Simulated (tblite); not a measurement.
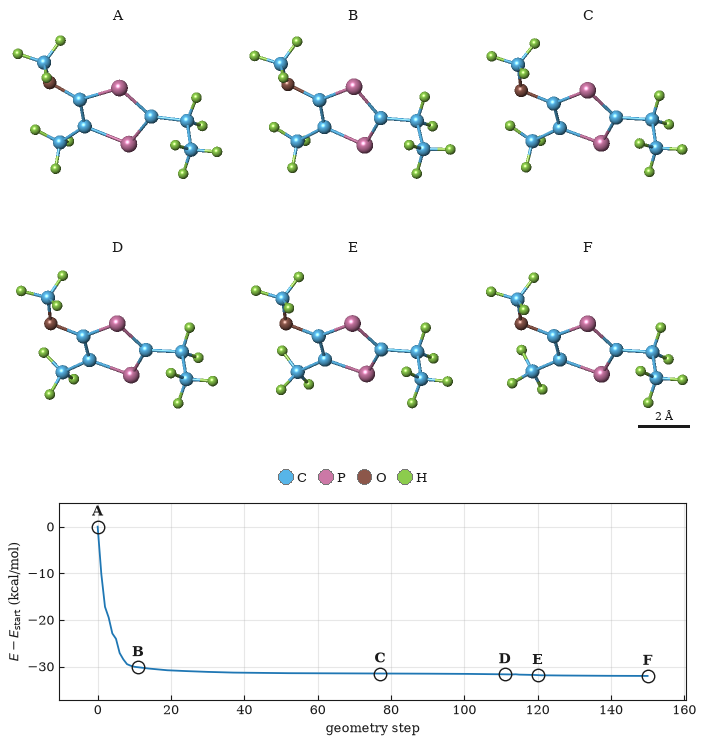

Frames of a relaxation of C7H11OP2 (charge −1), marked on the history of the run. A ball-and-stick model, seen from a free direction.

All numbers below come from GFN2-xTB geometry optimisation, gas phase (tblite). 

### Describe the path.

Over 150 geometry steps the energy falls by 32.0 kcal/mol. An H atom moves most after the best rigid fit: 0.99 Å. Largest moves by element: H 0.99 Å, O 0.43 Å, C 0.29 Å, P 0.28 Å. Among the contacts that change: C–P 1.882 → 1.734 Å, C–P 1.900 → 1.759 Å, C–O 1.424 → 1.391 Å, C–C 1.344 → 1.375 Å. Bond angles that change, for instance: P–C–P 100.8° → 117.7°, C–P–C 108.8° → 93.5°, C–C–P 135.0° → 120.9°. Among other motions, torsion angles change about C–C by about 60°, C–O by about 20°. From step 0 to 11: an H atom moves most (0.28 Å), energy −30.2 kcal/mol. From step 11 to 77: the O atom moves most (0.30 Å), energy −1.35 kcal/mol. From step 77 to 111: an H atom moves most (0.40 Å), energy −0.17 kcal/mol. From step 111 to 120: an H atom moves most (0.27 Å), energy −0.18 kcal/mol. From step 120 to 150: an H atom moves most (0.31 Å), energy −0.17 kcal/mol.

```tsv
step	E − E(0), kcal/mol
0	0.00
1	-10.18
2	-17.20
3	-19.49
4	-22.90
5	-24.06
6	-27.11
7	-28.47
8	-29.49
9	-29.83
10	-30.06
17	-30.67
25	-31.01
32	-31.20
39	-31.32
47	-31.40
54	-31.44
62	-31.47
69	-31.49
76	-31.50
84	-31.52
91	-31.54
98	-31.56
106	-31.63
113	-31.71
121	-31.88
128	-31.93
135	-31.96
143	-32.01
150	-32.02
```

Timing: the GFN2-xTB geometry optimisation behind this (21 atoms in its input) needed 1.2 s of wall time on one thread of Arm Neoverse V2, with a peak memory of 0.18 GiB. The host was shared, so the time is rough.
